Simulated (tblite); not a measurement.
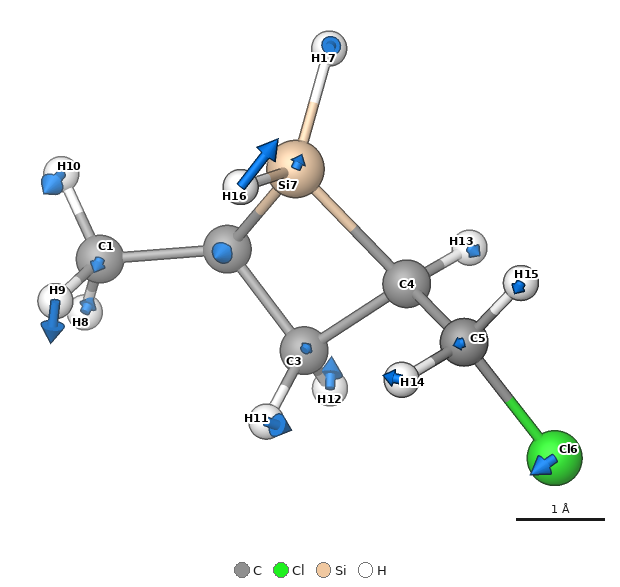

A relaxation of C5H10ClSi (multiplicity 2). The starting structure is drawn; blue arrows show the displacements, at their true length. The two geometries are superimposed by the best rigid fit.

Style: ball-and-stick. Shown at a tilt.

Method: GFN2-xTB geometry optimisation, gas phase (tblite 0.8.0). 

Q: Which element moves most?

A: Hydrogen: up to 0.72 Å, against 0.37 Å for chlorine.

Q: Describe the change and its energy.

A: Over 116 geometry steps the energy falls by 12.1 kcal/mol. The largest move after the best rigid fit is that of an H atom, 0.72 Å. Largest moves by element: H 0.72 Å, Cl 0.37 Å, C 0.36 Å, Si 0.19 Å. Some distances before and after: C–Si 1.779 → 1.852 Å, C–Si 1.895 → 1.934 Å, H–Si 1.499 → 1.467 Å, C–C 1.469 → 1.495 Å. Among the angles between lasting bonds that change: C–C–Si 126.7° → 139.3°, H–Si–H 116.7° → 108.9°, C–Si–H 113.7° → 119.8°. Cost: 0.71 s on 1 thread of Arm Neoverse V2 (shared host).
